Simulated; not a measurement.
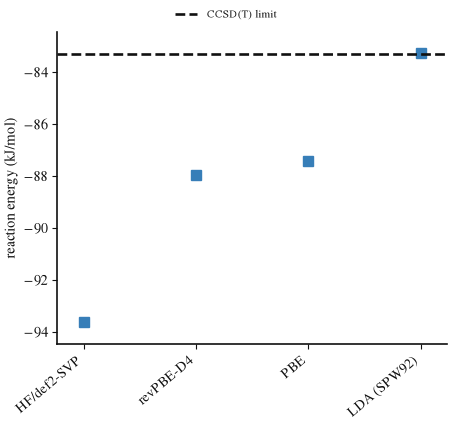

Electronic reaction energy of C₂H₇FSn ([CH3][SnH2][CH2]F) + H₂S (S) → CH₅FSSn (F[CH2][SnH2][SH]) + CH₄ (C) (SMILES in brackets) at several levels (functionals in def2-TZVPP unless a basis is named), isolated molecules at PBE0-D4 triple-zeta geometries, minima by their frequencies, no zero-point or thermal terms. The line is frozen-core CCSD(T) at the basis limit (MP2 extrapolated from triple and quadruple zeta, plus CCSD(T) less MP2 in a smaller set). No dispersion term is added to PBE. The distance of HF/def2-SVP to the limit includes basis error. Core potentials past Kr. The limit lies 4.0 kJ/mol from CCSD(T)/def2-TZVPP, so the line itself is uncertain by a part of that.

Q: What range do the values span, the line included?

A: From −93.6 kJ/mol (HF/def2-SVP) to −83.3 kJ/mol (LDA (SPW92)).

Q: Give the values.

A:
| level | kJ/mol | less CCSD(T) limit |
| --- | --- | --- |
| HF/def2-SVP | −93.6 | −10.4 |
| revPBE-D4 | −88.0 | −4.7 |
| PBE | −87.4 | −4.1 |
| LDA (SPW92) | −83.3 | 0.0 |
| CCSD(T) limit | −83.3 | 0.0 |

Caveats: outer-core shells are correlated without core-valence functions, which makes the correlated values less sure; spin-orbit coupling is left out, and with Sn it can shift these values; one conformer of each flexible molecule.
